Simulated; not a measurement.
TiH3BrO2F2: geometry relaxation (part 1 of 2)

The run: geometry relaxation of TiH3BrO2F2. Method and program: RKS PBE-D4/def2-SVP.

The input holds or restrains some coordinates. It belongs to a series of runs on one base structure; here: pulled along the bonds that form and break, towards end B. Figures and captions count atoms from 1; the log counts them from 0 in places.

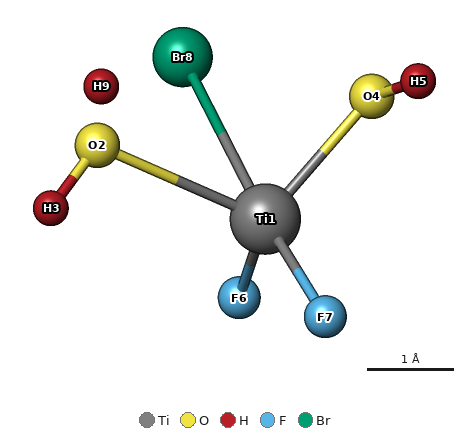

**Figure 1.** The starting structure (ball-and-stick view, seen at a tilt; atoms are numbered from 1 in the order of the input). Sticks mark near contacts. Bond lengths as drawn: Br–Ti 2.85 Å, F–Ti 1.83 Å, H–O 1.01 Å and O–Ti 1.92 to 2.27 Å.

### The input
```yaml
crystal:
  periodic: [false, false, false]
  atoms:
    - { symbol: Ti, position_ang: [0.0, 0.0, 0.0] }
    - { symbol: O, position_ang: [0.0, 0.0, 2.27] }
    - { symbol: H, position_ang: [-0.9095, -0.2814, 2.6071] }
    - { symbol: O, position_ang: [1.8106, 0.0, -0.6394] }
    - { symbol: H, position_ang: [2.1269, -0.9521, -0.756] }
    - { symbol: F, position_ang: [-0.8619, 1.4933, -0.6094] }
    - { symbol: F, position_ang: [-0.8619, -1.4933, -0.6094] }
    - { symbol: Br, position_ang: [1.4947, 2.2541, 0.8987] }
    - { symbol: H, position_ang: [0.7203, 1.0863, 2.1119] }
basis:
  gaussian: { orbitals: def2-SVP }
hamiltonian:
  xc: pbe
  dispersion: d4
relax:
  f_tol: 0.15
  max_steps: 25
  restrain:
    - { distance: [0, 7], at: 2.55, k: 30.0 }
    - { distance: [8, 1], at: 1.01, k: 30.0 }
    - { distance: [0, 1], at: 3.12, k: 30.0 }
    - { distance: [8, 7], at: 2.75, k: 30.0 }
```

Launched with:
```bash
dft run input.yaml --threads 4 --pin off --max-ram 5120MiB --backend cpu --events-out ev --progress --plain --runs-dir out
```

### Output
```
The last accepted step is kept in [file] (removed where the run ends without a failure and the disk answers)
Engine: dft, aarch64-unknown-linux-gnu
Functional definition: PBE
  parameter kappa = 0.804
  parameter beta = 0.06672455060314922
  exchange = pbe_x(kappa = kappa, mu = beta*pi^2/3)
  correlation = pbe_c(beta = beta)
1481 factors; their error is unknown
mean field evaluation 1: about -102681.1010 eV, gradient 9.7e1 eV
mean field evaluation 2: about -101986.0375 eV, gradient 4.4e2 eV
mean field evaluation 4: about -102573.8933 eV, gradient 2.5e2 eV
mean field evaluation 8: about -102684.1168 eV, gradient 9.0e1 eV
mean field evaluation 16: about -102698.9949 eV, gradient 1.4e-5 eV
mean field -102698.99493687 eV, -3774.1184520511 hartree, gradient 1.4e-5 eV, S^2 0.000000; 2 other end points of the search recorded, 0 dependent functions left out
the calculation of the forces begins
reference -102698.99503565 eV, -3774.1184556811 hartree; 47, 47 occupied and 87, 87 virtual orbitals, 1481 factors
relax step   1: F+E_penalty+E_count = -102699.21646871 eV  Δ(F+E_penalty+E_count) = +0.000e0 eV  max|allowed force component| = 2.474e0 eV/Å  E_restraint = 25.62153037 eV  max|allowed force component, restraints' pulls added| = 2.447e1 eV/Å  Δτ_max = 0.0000 Å  (91 SCF iters, accepted)
  distance Ti 0 - Br 7 = 2.8500 Å
  distance H 8 - O 1 = 1.3130 Å
  distance Ti 0 - O 1 = 2.2700 Å
  distance H 8 - Br 7 = 1.8535 Å
these checks for a lower state are left out or cut short: starts, cluster_reference, orbital_swaps, neighbouring_geometries, increment
1481 factors; their error is unknown
mean field evaluation 32: about -102698.8156 eV, gradient 1.9e-5 eV
mean field -102698.81555047 eV, -3774.1118597223 hartree, gradient 1.5e-5 eV, S^2 0.000000; 0 other end points of the search recorded, 0 dependent functions left out
[... from here on the field's lines of each further geometry are left out, up to the last ...]
relax step   2: F+E_penalty+E_count = -102699.03238564 eV  Δ(F+E_penalty+E_count) = +1.841e-1 eV  max|allowed force component| = 2.507e0 eV/Å  E_restraint = 11.35692877 eV  max|allowed force component, restraints' pulls added| = 1.521e1 eV/Å  Δτ_max = 0.1948 Å  (47 SCF iters, accepted)
relax step   3: F+E_penalty+E_count = -102699.03406029 eV  Δ(F+E_penalty+E_count) = -1.675e-3 eV  max|allowed force component| = 1.802e0 eV/Å  E_restraint = 3.37547354 eV  max|allowed force component, restraints' pulls added| = 8.429e0 eV/Å  Δτ_max = 0.1948 Å  (41 SCF iters, accepted)
relax step   4: F+E_penalty+E_count = -102699.44473294 eV  Δ(F+E_penalty+E_count) = -4.107e-1 eV  max|allowed force component| = 2.252e0 eV/Å  E_restraint = 0.20143578 eV  max|allowed force component, restraints' pulls added| = 3.820e0 eV/Å  Δτ_max = 0.1995 Å  (40 SCF iters, accepted)
relax step   5: F+E_penalty+E_count = -102700.23876408 eV  Δ(F+E_penalty+E_count) = -7.940e-1 eV  max|allowed force component| = 1.010e0 eV/Å  E_restraint = 0.01535379 eV  max|allowed force component, restraints' pulls added| = 9.806e-1 eV/Å  Δτ_max = 0.1949 Å  (40 SCF iters, accepted)
relax step   6: F+E_penalty+E_count = -102700.73116958 eV  Δ(F+E_penalty+E_count) = -4.924e-1 eV  max|allowed force component| = 1.266e0 eV/Å  E_restraint = 0.01027350 eV  max|allowed force component, restraints' pulls added| = 1.272e0 eV/Å  Δτ_max = 0.1949 Å  (40 SCF iters, accepted)
relax step   7: F+E_penalty+E_count = -102701.02889422 eV  Δ(F+E_penalty+E_count) = -2.977e-1 eV  max|allowed force component| = 1.246e0 eV/Å  E_restraint = 0.01245564 eV  max|allowed force component, restraints' pulls added| = 9.836e-1 eV/Å  Δτ_max = 0.1940 Å  (40 SCF iters, accepted)
relax step   8: F+E_penalty+E_count = -102701.19396646 eV  Δ(F+E_penalty+E_count) = -1.651e-1 eV  max|allowed force component| = 9.136e-1 eV/Å  E_restraint = 0.01363055 eV  max|allowed force component, restraints' pulls added| = 5.017e-1 eV/Å  Δτ_max = 0.2000 Å  (37 SCF iters, accepted)
relax step   9: F+E_penalty+E_count = -102701.23663520 eV  Δ(F+E_penalty+E_count) = -4.267e-2 eV  max|allowed force component| = 8.066e-1 eV/Å  E_restraint = 0.01321264 eV  max|allowed force component, restraints' pulls added| = 6.637e-1 eV/Å  Δτ_max = 0.1930 Å  (39 SCF iters, accepted)
relax step  10: F+E_penalty+E_count = -102701.26477110 eV  Δ(F+E_penalty+E_count) = -2.814e-2 eV  max|allowed force component| = 1.277e0 eV/Å  E_restraint = 0.01479754 eV  max|allowed force component, restraints' pulls added| = 1.277e0 eV/Å  Δτ_max = 0.1949 Å  (39 SCF iters, accepted)
relax step  11: F+E_penalty+E_count = -102701.32030749 eV  Δ(F+E_penalty+E_count) = -5.554e-2 eV  max|allowed force component| = 1.207e0 eV/Å  E_restraint = 0.01495706 eV  max|allowed force component, restraints' pulls added| = 1.207e0 eV/Å  Δτ_max = 0.1940 Å  (38 SCF iters, accepted)
relax step  12: F+E_penalty+E_count = -102701.40796666 eV  Δ(F+E_penalty+E_count) = -8.766e-2 eV  max|allowed force component| = 9.282e-1 eV/Å  E_restraint = 0.01639917 eV  max|allowed force component, restraints' pulls added| = 6.879e-1 eV/Å  Δτ_max = 0.1981 Å  (38 SCF iters, accepted)
relax step  13: F+E_penalty+E_count = -102701.50544700 eV  Δ(F+E_penalty+E_count) = -9.748e-2 eV  max|allowed force component| = 8.220e-1 eV/Å  E_restraint = 0.02276747 eV  max|allowed force component, restraints' pulls added| = 3.129e-1 eV/Å  Δτ_max = 0.2000 Å  (39 SCF iters, accepted)
relax step  14: F+E_penalty+E_count = -102701.55490922 eV  Δ(F+E_penalty+E_count) = -4.946e-2 eV  max|allowed force component| = 8.706e-1 eV/Å  E_restraint = 0.02431644 eV  max|allowed force component, restraints' pulls added| = 5.464e-1 eV/Å  Δτ_max = 0.1959 Å  (39 SCF iters, accepted)
relax step  15: F+E_penalty+E_count = -102701.60375788 eV  Δ(F+E_penalty+E_count) = -4.885e-2 eV  max|allowed force component| = 8.912e-1 eV/Å  E_restraint = 0.02598402 eV  max|allowed force component, restraints' pulls added| = 7.423e-1 eV/Å  Δτ_max = 0.1947 Å  (37 SCF iters, accepted)
relax step  16: F+E_penalty+E_count = -102701.64245443 eV  Δ(F+E_penalty+E_count) = -3.870e-2 eV  max|allowed force component| = 8.612e-1 eV/Å  E_restraint = 0.02455271 eV  max|allowed force component, restraints' pulls added| = 6.793e-1 eV/Å  Δτ_max = 0.1926 Å  (39 SCF iters, accepted)
relax step  17: F+E_penalty+E_count = -102701.69266330 eV  Δ(F+E_penalty+E_count) = -5.021e-2 eV  max|allowed force component| = 8.649e-1 eV/Å  E_restraint = 0.02518441 eV  max|allowed force component, restraints' pulls added| = 3.660e-1 eV/Å  Δτ_max = 0.1926 Å  (34 SCF iters, accepted)
relax step  18: F+E_penalty+E_count = -102701.73982918 eV  Δ(F+E_penalty+E_count) = -4.717e-2 eV  max|allowed force component| = 8.046e-1 eV/Å  E_restraint = 0.02373883 eV  max|allowed force component, restraints' pulls added| = 4.025e-1 eV/Å  Δτ_max = 0.2000 Å  (35 SCF iters, accepted)
relax step  19: F+E_penalty+E_count = -102701.78164828 eV  Δ(F+E_penalty+E_count) = -4.182e-2 eV  max|allowed force component| = 8.439e-1 eV/Å  E_restraint = 0.02013296 eV  max|allowed force component, restraints' pulls added| = 4.021e-1 eV/Å  Δτ_max = 0.1929 Å  (35 SCF iters, accepted)
relax step  20: F+E_penalty+E_count = -102701.78120466 eV  Δ(F+E_penalty+E_count) = +4.436e-4 eV  max|allowed force component| = 8.194e-1 eV/Å  E_restraint = 0.01766787 eV  max|allowed force component, restraints' pulls added| = 4.462e-1 eV/Å  Δτ_max = 0.1199 Å  (35 SCF iters, accepted)
the calculation of the forces begins
reference -102701.57832083 eV, -3774.2133896603 hartree; 47, 47 occupied and 87, 87 virtual orbitals, 1481 factors
relax step  21: F+E_penalty+E_count = -102701.79447869 eV  Δ(F+E_penalty+E_count) = -1.327e-2 eV  max|allowed force component| = 8.103e-1 eV/Å  E_restraint = 0.01893415 eV  max|allowed force component, restraints' pulls added| = 7.236e-2 eV/Å  Δτ_max = 0.0760 Å  (34 SCF iters, accepted)
  distance Ti 0 - Br 7 = 2.5184 Å
  distance H 8 - O 1 = 0.9939 Å
  distance Ti 0 - O 1 = 3.1204 Å
  distance H 8 - Br 7 = 2.7486 Å
1481 factors; their error is unknown
mean field evaluation 192: about -102701.6543 eV, gradient 1.6e0 eV
```

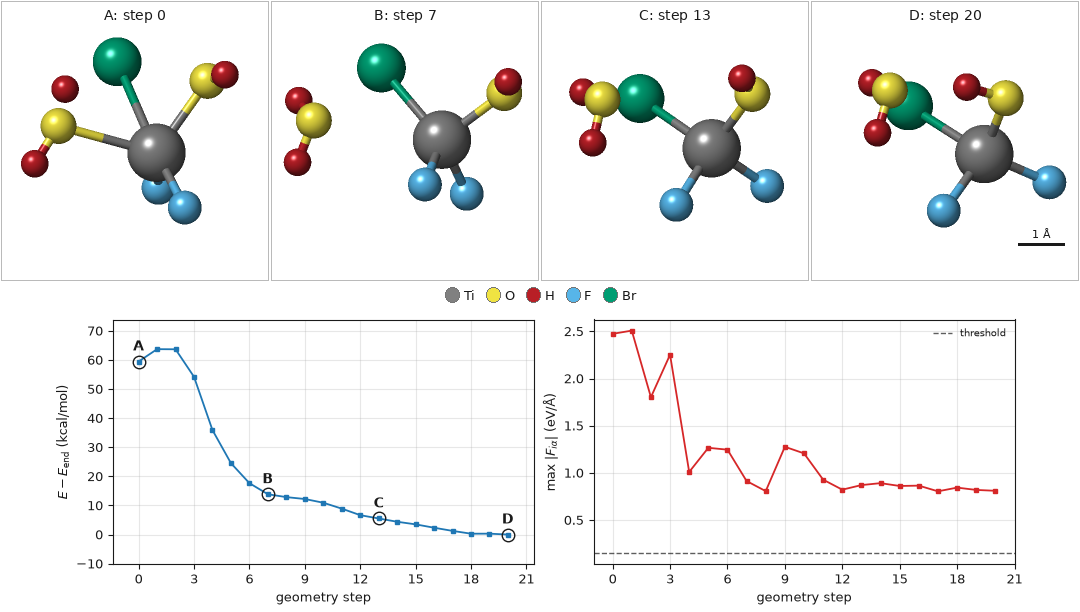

**Figure 2.** Frames of the restrained relaxation (ball-and-stick view, seen at a tilt) above the curves, on which the letters mark them (the first geometry is step 0 here and step 1 in the log).

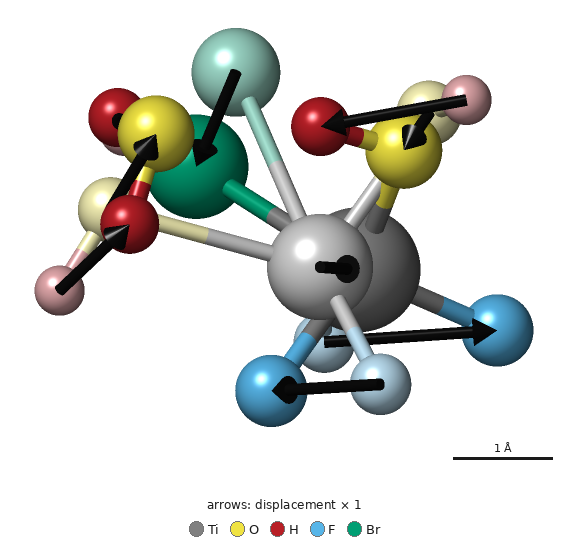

**Figure 3.** Start (faint) and end (solid) with the displacements as black arrows, at true length (ball-and-stick view, seen at a tilt). The two geometries are laid on each other by the best rigid fit. The atom that moves furthest after the best rigid fit is F6 (1.77 Å). Largest moves by element: F 1.77 Å, H 1.51 Å, Br 1.15 Å, O 1.09 Å, Ti 0.86 Å. Distances before and after: Ti1–O2 2.270 → 3.120 Å, Ti1–Br8 2.850 → 2.518 Å, O2–H9 1.313 → 0.994 Å, Ti1–O4 1.920 → 1.748 Å. New bonds form: O2–H9 (1.31 → 0.99 Å). Bonds break: Ti1–O2 (2.27 → 3.12 Å). Among the angles that change: F7–Ti1–Br8 176.5° → 106.6°, O4–Ti1–Br8 67.1° → 107.7°, F6–Ti1–Br8 72.9° → 113.0°. The energy falls by 59.5 kcal/mol in 20 geometry steps. Largest force component: 2.5 eV/Å at the start, 0.81 eV/Å at the end. (Atoms are counted from 1 in the order of the input.)

```
mean field -102701.57822667 eV, -3774.2133862002 hartree, gradient 1.5e-5 eV, S^2 0.000000; 1 other end points of the search recorded, 0 dependent functions left out
the calculation of the forces begins
reference -102701.57832083 eV, -3774.2133896603 hartree; 47, 47 occupied and 87, 87 virtual orbitals, 1481 factors
Total energy: -102701.79457284 eV, -3774.2213367753 hartree
Atom 0 at     0.047701     0.710094    -0.534614 Å, force     0.168284     0.713916     0.620787 eV/Å
Atom 1 at     0.865130    -0.644239     2.155067 Å, force    -0.015789     0.467805     0.139691 eV/Å
Atom 2 at    -0.090710    -0.847874     2.209714 Å, force     0.022027    -0.001091    -0.022003 eV/Å
Atom 3 at     1.366630    -0.431611    -0.419755 Å, force     0.005459     0.013711     0.006889 eV/Å
Atom 4 at     1.381971    -0.747146     0.547117 Å, force     0.020872     0.008667     0.011042 eV/Å
Atom 5 at    -0.181855     1.177304    -2.198293 Å, force    -0.025859    -0.015171     0.004963 eV/Å
Atom 6 at    -1.360713    -0.090386     0.164934 Å, force     0.035706     0.072365    -0.057031 eV/Å
Atom 7 at     0.587168     2.658112     0.967525 Å, force    -0.214075    -0.810274    -0.569162 eV/Å
Atom 8 at     0.903878     0.322647     2.381805 Å, force     0.003376    -0.449928    -0.135175 eV/Å
Dipole moment:    -0.150450    -0.232453     0.363249 e Å
```

### Trajectory as extended XYZ (Å, eV, eV/Å), 21 frames, from step=1 to step=21
```
9
Properties=species:S:1:pos:R:3:forces:R:3 step=1 energy=-102699.21647
Ti    0.0000    0.0000    0.0000    1.3503   1.8901  -0.1954
O     0.0000    0.0000    2.2700   -0.1006  -0.3116  -2.4735
H    -0.9095   -0.2814    2.6071    1.1660   0.9914  -0.0873
O     1.8106    0.0000   -0.6394   -2.2444  -2.2055   0.3437
H     2.1269   -0.9521   -0.7560   -0.3042   0.8965  -0.1231
F    -0.8619    1.4933   -0.6094    0.4290  -2.4059   0.3726
F    -0.8619   -1.4933   -0.6094    0.9235   1.4741   0.8392
Br    1.4947    2.2541    0.8987   -0.4899  -0.3250   1.7072
H     0.7203    1.0863    2.1119   -0.7296  -0.0042  -0.3834
9
Properties=species:S:1:pos:R:3:forces:R:3 step=2 energy=-102699.03239
Ti    0.0497    0.0641   -0.1300    1.0813   0.9507   0.8307
O     0.0188    0.0063    2.4139    1.5173   0.0509  -2.5074
H    -0.9123   -0.2741    2.6135    0.5875   1.4067   0.1965
O     1.8093   -0.0133   -0.6471   -1.4304  -1.6402  -0.3597
H     2.1250   -0.9514   -0.7579   -0.0865   0.3393  -0.1387
F    -0.8699    1.4908   -0.6173   -0.1215  -1.3210  -0.3370
F    -0.8493   -1.4730   -0.6001    0.9597   1.5264   0.7443
Br    1.5185    2.2948    0.7665   -0.5099  -0.2400   1.3263
H     0.6294    0.9627    2.2320   -1.9976  -1.0728   0.2450
9
Properties=species:S:1:pos:R:3:forces:R:3 step=3 energy=-102699.03406
Ti    0.1077    0.1407   -0.2444   -0.0076  -0.6774   1.7866
O     0.0446   -0.0038    2.5446    0.7080  -1.7834  -1.4026
H    -0.9091   -0.2504    2.6194    0.5999   1.5563   0.0429
O     1.8064   -0.0295   -0.6652    0.2648  -1.2388  -1.1039
H     2.1254   -0.9548   -0.7601    0.0827  -0.1617  -0.1504
F    -0.8810    1.4882   -0.6334   -0.9950   0.1214  -0.9614
F    -0.8295   -1.4420   -0.5871    1.1399   1.8020   0.6759
Br    1.5222    2.3079    0.6411   -0.4560  -0.0076   1.0061
H     0.5326    0.8506    2.3586   -1.3367   0.3892   0.1068
```

Run time: the PBE-D4/def2-SVP relaxation behind this (9 atoms in its input) took 54 s of wall time on 4 threads of Arm Neoverse V1, with a peak memory of 0.22 GiB. The host was shared with other jobs. The program was a development build.
